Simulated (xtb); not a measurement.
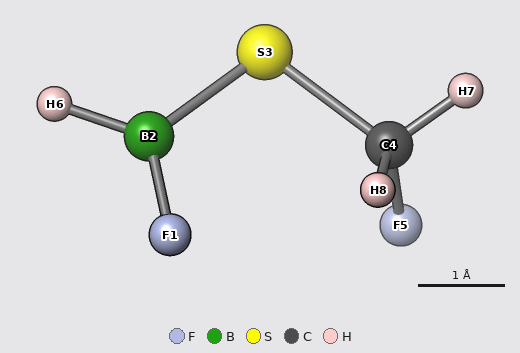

Figure 1. The input geometry (ball-and-stick view, seen at a tilt; atoms are numbered from 1 in the order of the input).

**CH$_{3}$BF$_{2}$S (charge +1): property calculation**

The run: property calculation of CH$_{3}$BF$_{2}$S, charge +1, multiplicity 2. Method and program: GFN1-xTB (xtb 6.7.1).

The geometry was optimised with GFN2-xTB.

## The input (in.coord)
```
$coord angs
    -1.6940500    -0.2198400     0.6431400  F
    -0.8699300     0.6973500     1.1039200  B
     0.7993100     0.7704800     0.5003700  S
     0.7950400    -0.5233500    -0.8023000  C
     0.2821800    -0.0388600    -1.9607800  F
    -1.2346000     1.4364500     1.9300900  H
     1.8332400    -0.8097100    -0.9829700  H
     0.1810100    -1.3696200    -0.4873700  H
$end
```

## File input.inp
```
$chrg 1
$spin 1
$scc
   maxiterations=500
   guess=gasteiger
$end
```

Launched with:
```bash
xtb in.coord --gfn 1 --dipole --lmo -I input.inp -P 1 > in.out
```

## Output
```
* xtb version 6.7.1
   ID    Z sym.   atoms
    1    9 F      1, 5
    2    5 B      2
    3   16 S      3
    4    6 C      4
    5    1 H      6-8

           -------------------------------------------------
          |                Calculation Setup                |
           -------------------------------------------------

          program call               : xtb in.coord --gfn 1 --dipole --lmo -I input.inp -P 1
          coordinate file            : in.coord
          omp threads                :                     1

using D3 CN
 sum q :  0.1000000D+01
 point charge moment (au)
     X       Y       Z
   0.3400   0.5035   0.4472  total (Debye):    1.918

           -------------------------------------------------
          |                 G F N 1 - x T B                 |
           -------------------------------------------------

      * Hamiltonian:
        H0-scaling (s, p, d)           1.850000    2.250000    2.000000
        zeta-weighting                 0.000000
      * Dispersion:
        s8                             2.400000
        a1                             0.630000
        a2                             5.000000
        s9                             0.000000
      * Repulsion:
        kExp                           1.500000
        rExp                           1.000000
      * Coulomb:
        alpha                          2.000000
        third order                    atomic
        anisotropic                    false
      * Halogen bond correction:
        rad-scale                      1.300000
        damping                        0.440000

          ...................................................
          :                      SETUP                      :
          :.................................................:
          :  # basis functions                  32          :
          :  # atomic orbitals                  31          :
          :  # shells                           17          :
          :  # electrons                        29          :
          :  # halogen bonds                     0          :
          :  max. iterations                   500          :
          :  Hamiltonian                  GFN1-xTB          :
          :  restarted?                      false          :
          :  GBSA solvation                  false          :
          :  PC potential                    false          :
          :  electronic temp.          300.0000000     K    :
          :  accuracy                    1.0000000          :
          :  -> integral cutoff          0.2500000E+02      :
          :  -> integral neglect         0.1000000E-07      :
          :  -> SCF convergence          0.1000000E-05 Eh   :
          :  -> wf. convergence          0.2000000E-04 e    :
          :  Broyden damping             0.4000000          :
          :  net charge                          1          :
          :  unpaired electrons                  1          :
          ...................................................

 iter      E             dE          RMSdq      gap      omega  full diag
   1    -18.6144331 -0.186144E+02  0.624E+00    5.32       0.0  T
   2    -18.6356909 -0.212578E-01  0.365E+00    4.91       1.0  T
   3    -18.5830483  0.526425E-01  0.283E+00    5.48       1.0  T
   4    -18.6043651 -0.213168E-01  0.232E+00    5.54       1.0  T
   5    -18.6596370 -0.552719E-01  0.103E+00    5.59       1.0  T
   6    -18.6713546 -0.117176E-01  0.339E-01    5.66       1.0  T
   7    -18.6725081 -0.115348E-02  0.284E-01    5.62       1.0  T
   8    -18.6732423 -0.734201E-03  0.158E-01    5.62       1.0  T
   9    -18.6731349  0.107451E-03  0.180E-01    5.61       1.0  T
  10    -18.6734691 -0.334292E-03  0.803E-02    5.61       1.0  T
  11    -18.6735497 -0.805895E-04  0.174E-02    5.62       2.0  T
  12    -18.6735536 -0.384897E-05  0.133E-03    5.62      26.5  T
  13    -18.6735536  0.106816E-07  0.160E-03    5.62      22.1  T
  14    -18.6735536 -0.334765E-07  0.961E-05    5.62     367.7  T
  15    -18.6735536 -0.113197E-09  0.225E-05    5.62    1572.0  T

   *** convergence criteria satisfied after 15 iterations ***

         #    Occupation            Energy/Eh            Energy/eV
      -------------------------------------------------------------
         1        2.0000           -1.1719618             -31.8907
       ...           ...                  ...                  ...
         9        2.0000           -0.8161625             -22.2089
        10        2.0000           -0.8147173             -22.1696
        11        2.0000           -0.7824750             -21.2922
        12        2.0000           -0.7422817             -20.1985
        13        2.0000           -0.7312499             -19.8983
        14        1.7665           -0.7174939             -19.5240
        15        1.2335           -0.7152357             -19.4626 (HOMO)
        16                         -0.5088780             -13.8473 (LUMO)
        17                         -0.4735727             -12.8866
        18                         -0.3987571             -10.8507
        19                         -0.3541196              -9.6361
        20                         -0.3399959              -9.2518
       ...                                ...                  ...
        31                          0.2309237               6.2838
      -------------------------------------------------------------
                  HL-Gap            0.2063577 Eh            5.6153 eV
             Fermi-level           -0.6642108 Eh          -18.0741 eV

 localization/xTB-IFF output generation
 averaging CT terms over            2  occ. levels
 averaging CT terms over            1  virt. levels
 dipole moment from electron density (au)
     X       Y       Z
   0.3981   0.3152   1.1560  total (Debye):    3.209
cpu  time for init local
 initialization of trafo matrix to unity
iteration     50  convergence  0.13155701D-01
iteration    100  convergence  0.69978507D-03
iteration    150  convergence  0.22474035D-04

 converged in    194 iterations, threshold :   0.96165521D-06
 lmo centers(Z=2) and atoms on file <lmocent.coord>
 LMO Fii/eV  ncent    charge center   contributions...
    1 sigma -25.55   1.79   0.88585  -0.39694  -2.89301    5  F :  0.66    4  C :  0.34
    2 pi    -24.40   1.40  -3.00533   0.19311   1.08845    1  F :  0.83    2  B :  0.18
    3 pi    -24.35   1.39  -2.76567  -0.34673   1.68045    1  F :  0.83    2  B :  0.17
    4 LP    -24.17   1.02  -2.78918  -1.38128   0.17676    1  F :  0.99
    5 LP    -24.13   1.03  -4.52669  -0.42018   1.75439    1  F :  0.99
    6 LP    -23.99   1.11   1.53488   3.44344   0.01705    3  S :  0.95
    7 sigma -23.81   1.90   1.47608   0.37864  -0.14832    3  S :  0.61    4  C :  0.40
    8 LP    -23.49   1.14   2.21733   0.47565   2.80629    3  S :  0.93
    9 sigma -23.45   1.79   0.29135   1.41055   1.32086    3  S :  0.67    2  B :  0.33
   10 LP    -23.21   1.02  -0.61731  -0.89993  -3.98723    5  F :  0.99
   11 LP    -23.21   1.02   1.60565  -0.17092  -4.66682    5  F :  0.99
   12 LP    -23.10   1.03   0.17884   1.27311  -3.41754    5  F :  0.99
   13 sigma -22.27   1.95   0.75648  -2.00877  -1.12036    4  C :  0.55    8  H :  0.46
   14 sigma -22.21   1.96   2.75394  -1.32411  -1.72062    4  C :  0.56    7  H :  0.45
   15 sigma -21.03   2.01  -2.10853   2.31757   3.18827    6  H :  0.51    2  B :  0.49
 starting deloc pi regularization ...
 thr    2.2000000000000002      # pi deloc LMO           2
 files:
 coordprot.0/xtbscreen.xyz/xtblmoinfo/lmocent.coord
 with protonation site input, xtbdock and
 LMO center info written

 SCC (total)                   0 d,  0 h,  0 min,  0.011 sec
 SCC setup                      ...        0 min,  0.000 sec (  0.617%)
 Dispersion                     ...        0 min,  0.000 sec (  0.395%)
 classical contributions        ...        0 min,  0.000 sec (  0.108%)
 integral evaluation            ...        0 min,  0.001 sec ( 13.704%)
 iterations                     ...        0 min,  0.003 sec ( 30.975%)
 molecular gradient             ...        0 min,  0.002 sec ( 23.395%)
 printout                       ...        0 min,  0.003 sec ( 30.725%)

         :::::::::::::::::::::::::::::::::::::::::::::::::::::
         ::                     SUMMARY                     ::
         :::::::::::::::::::::::::::::::::::::::::::::::::::::
         :: total energy             -18.579070714156 Eh    ::
         :: gradient norm              0.049130992902 Eh/a0 ::
         :: HOMO-LUMO gap              5.615279917441 eV    ::
         ::.................................................::
         :: SCC energy               -18.673553605372 Eh    ::
         :: -> electrostatic           0.161139888342 Eh    ::
         :: repulsion energy           0.096688698243 Eh    ::
         :: dispersion energy         -0.002205807028 Eh    ::
         :: halogen bond corr.         0.000000000000 Eh    ::
         :: add. restraining           0.000000000000 Eh    ::
         :: total charge               1.000000000000 e     ::
         :::::::::::::::::::::::::::::::::::::::::::::::::::::

           -------------------------------------------------
          |                Property Printout                |
           -------------------------------------------------

    * Orbital Energies and Occupations

         #    Occupation            Energy/Eh            Energy/eV
      -------------------------------------------------------------
         1        2.0000           -1.1719618             -31.8907
       ...           ...                  ...                  ...
         3        2.0000           -1.0958791             -29.8204
         4        2.0000           -0.8993666             -24.4730
         5        2.0000           -0.8655617             -23.5531
         6        2.0000           -0.8368365             -22.7715
         7        2.0000           -0.8268457             -22.4996
         8        2.0000           -0.8220940             -22.3703
         9        2.0000           -0.8161625             -22.2089
        10        2.0000           -0.8147173             -22.1696
        11        2.0000           -0.7824750             -21.2922
        12        2.0000           -0.7422817             -20.1985
        13        2.0000           -0.7312499             -19.8983
        14        1.7665           -0.7174939             -19.5240
        15        1.2335           -0.7152357             -19.4626 (HOMO)
        16                         -0.5088780             -13.8473 (LUMO)
        17                         -0.4735727             -12.8866
        18                         -0.3987571             -10.8507
        19                         -0.3541196              -9.6361
        20                         -0.3399959              -9.2518
        21                         -0.3379738              -9.1967
        22                         -0.3190360              -8.6814
        23                         -0.3057407              -8.3196
        24                         -0.3006748              -8.1818
        25                         -0.2104651              -5.7270
        26                         -0.1881903              -5.1209
       ...                                ...                  ...
        31                          0.2309237               6.2838
      -------------------------------------------------------------
                  HL-Gap            0.2063577 Eh            5.6153 eV
             Fermi-level           -0.6642108 Eh          -18.0741 eV

  Mulliken/CM5 charges         n(s)   n(p)   n(d)
     1F    -0.17877 -0.12999   1.796  5.383  0.000
     2B     0.56766  0.34118   0.933  1.499  0.000
     3S     0.06734  0.10568   1.925  4.010 -0.003
     4C     0.29137  0.22813   1.055  2.653  0.000
     5F    -0.15726 -0.18521   1.820  5.337  0.000
     6H     0.11837  0.23154   0.882  0.000  0.000
     7H     0.15714  0.21449   0.843  0.000  0.000
     8H     0.13415  0.19419   0.866  0.000  0.000

Wiberg/Mayer (AO) data.
largest (>0.10) Wiberg bond orders for each atom

 ---------------------------------------------------------------------------
     #   Z sym  total        # sym  WBO       # sym  WBO       # sym  WBO
 ---------------------------------------------------------------------------
     1   9 F    1.173 --     2 B    1.087
     2   5 B    2.782 --     3 S    1.179     1 F    1.087     6 H    0.493
     3  16 S    2.229 --     2 B    1.179     4 C    0.937
     4   6 C    3.642 --     8 H    0.970     5 F    0.951     3 S    0.937
                             7 H    0.760
     5   9 F    1.047 --     4 C    0.951
     6   1 H    0.528 --     2 B    0.493
     7   1 H    0.797 --     4 C    0.760
     8   1 H    1.009 --     4 C    0.970
 ---------------------------------------------------------------------------

Topologies differ in total number of bonds
Writing topology from bond orders to xtbtopo.mol

 dipole moment from electron density (au)
     X       Y       Z
   0.3981   0.3152   1.1560  total (Debye):    3.209

           -------------------------------------------------
          | TOTAL ENERGY              -18.579070714156 Eh   |
          | GRADIENT NORM               0.049130992902 Eh/α |
          | HOMO-LUMO GAP               5.615279917441 eV   |
           -------------------------------------------------

------------------------------------------------------------------------
------------------------------------------------------------------------
 total:
 *  cpu-time:     0 d,  0 h,  0 min,  0.015 sec
 * ratio c/w:     1.000 speedup
 SCF:
 *  cpu-time:     0 d,  0 h,  0 min,  0.011 sec
 * ratio c/w:     1.000 speedup
```

## File xtblmoinfo
```
8
 9       -3.2012905414       -0.4154373912        1.2153584598 -0.1787659166E+00
 5       -1.6439294476        1.3178005130        2.0861064635  0.5676622071E+00
16        1.5104769887        1.4559961845        0.9455622610  0.6734802680E-01
 6        1.5024078581       -0.9889881673       -1.5161272698  0.2913686270E+00
 9        0.5332429178       -0.0734347572       -3.7053371906 -0.1572616978E+00
 1       -2.3330558735        2.7144970917        3.6473414959  0.1183681820E+00
 1        3.4643215207       -1.5301301404       -1.8575440887  0.1571356987E+00
 1        0.3420593258       -2.5882066948       -0.9209958214  0.1341448727E+00
   15    1.26256109   -0.50887796   -0.71636480  -18.67355361
 1        0.8858534694       -0.3969427645       -2.8930141926
 3       -3.0053286552        0.1931075454        1.0884542465
 3       -2.7656722069       -0.3467275798        1.6804450750
 2       -3.0725052357       -0.7172639966        0.8907950521
 2       -3.6154787540       -0.4169205427        1.3838068247
 2        1.5181037188        2.0770721436        0.6554009914
 1        1.4760818481        0.3786441088       -0.1483194381
 2        1.7313671112        1.1496371031        1.5270392895
 1        0.2913515568        1.4105480909        1.3208622932
 2        0.1736936867       -0.3317151070       -3.7934279442
 2        0.8683702946       -0.1038999483       -4.0057992935
 2        0.4224928319        0.3473602235       -3.6154019833
 1        0.7564755082       -2.0087726116       -1.1203607321
 1        2.7539424896       -1.3241087198       -1.7206176519
 1       -2.1085281372        2.3175697327        3.1882708073
  0.077224  0.120437  0.507413  0.055404  0.069571  0.101605  0.037448  0.030898
  0.072797  0.731174  0.184596  0.005845  0.004375  0.000017  0.000493  0.000703
```

## Standard error
```
normal termination of xtb
```

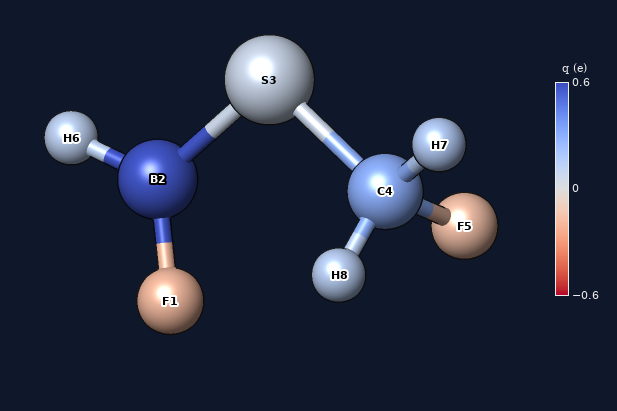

Figure 2. Mulliken charges, as the colour of each atom (ball-and-stick view, seen at a tilt; atoms are numbered from 1 in the order of the input). By element: F −0.18 to −0.16, B +0.57, S +0.07, C +0.29 and H +0.12 to +0.16 e.

## Key numbers

- outcome: converged
- electrons treated: 29
- total energy: −18.579071 hartree
- dispersion energy: −0.002206 hartree
- basis functions: 32
- hardware: 1 thread of Intel Xeon (Emerald Rapids), 192 GiB of memory available, shared host
- peak memory: 0.076 GiB

Settings chosen away from the usual ones: method = gfn1-xtb; task = lmo; x = {"max_iter": 500, "guess": "gasteiger"}; geo = {"prev": 1}; partner = cation.
